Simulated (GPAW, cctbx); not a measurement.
# Structure factors of CO₂ by PBE, LDA and r²SCAN

CO₂ (space group P4₂/mnm, No. 136); a = 5.154 Å and c = 2.144 Å. The same cell was run with PBE, LDA and r²SCAN in GPAW, and the bars show how far three structure factors of the conventional cell lie from those by PBE. The cell and the atoms were relaxed with PBE first. Core electrons are frozen as in free atoms, for r²SCAN as in those by PBE.

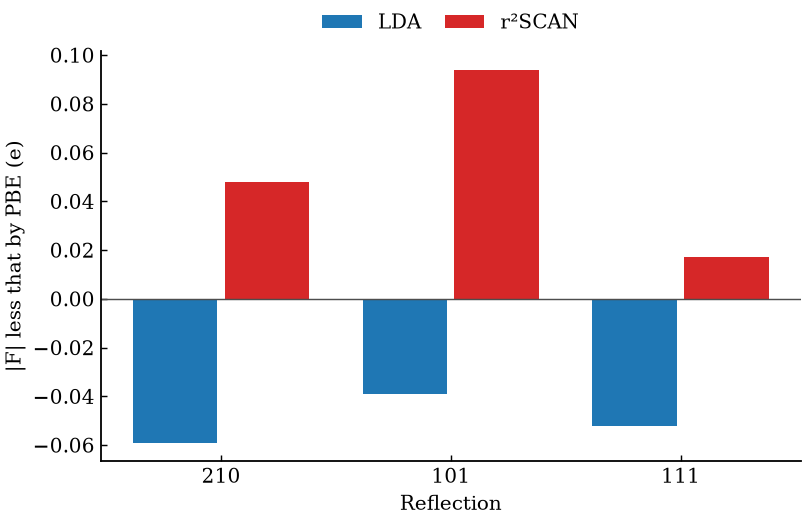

| functional | F(210) (e) | F(101) (e) | F(111) (e) |
| --- | --- | --- | --- |
| PBE | 16.552 | 7.078 | 10.810 |
| LDA | 16.493 | 7.039 | 10.758 |
| r²SCAN | 16.600 | 7.172 | 10.827 |

The largest difference is 0.094 e, by r²SCAN on 101. For comparison, bonding itself changes |F| of 101 by 0.602 e with PBE, so the choice of functional is a small correction to it. Whether CO₂ takes this structure at room conditions isn't tested here.

Unless a measurement is named, the values are calculated.

Measured cost of the runs behind these results (CO2), on shared hosts:

| program | run | level | atoms | k-mesh | cutoff | hardware | runs | wall time |
| --- | --- | --- | --- | --- | --- | --- | --- | --- |
| GPAW | SCF and density | PBE | 6 | 9×4×4 | 550 eV | 4 MPI ranks of Arm Neoverse N1 | 1 | 15 s |
| cctbx | structure factors | – | – | – | – | 1 thread of Arm Neoverse N1 | 3 | 0.4 to 0.48 s each |
| GPAW | SCF and density | LDA | 6 | 9×4×4 | 550 eV | 4 MPI ranks of Arm Neoverse N1 | 1 | 14 s |
| GPAW | SCF and density | r2SCAN | 6 | 9×4×4 | 550 eV | 4 MPI ranks of Arm Neoverse N1 | 1 | 30 s |

Each time is that of one step. Some steps read the files of earlier runs, which need not all be listed here.
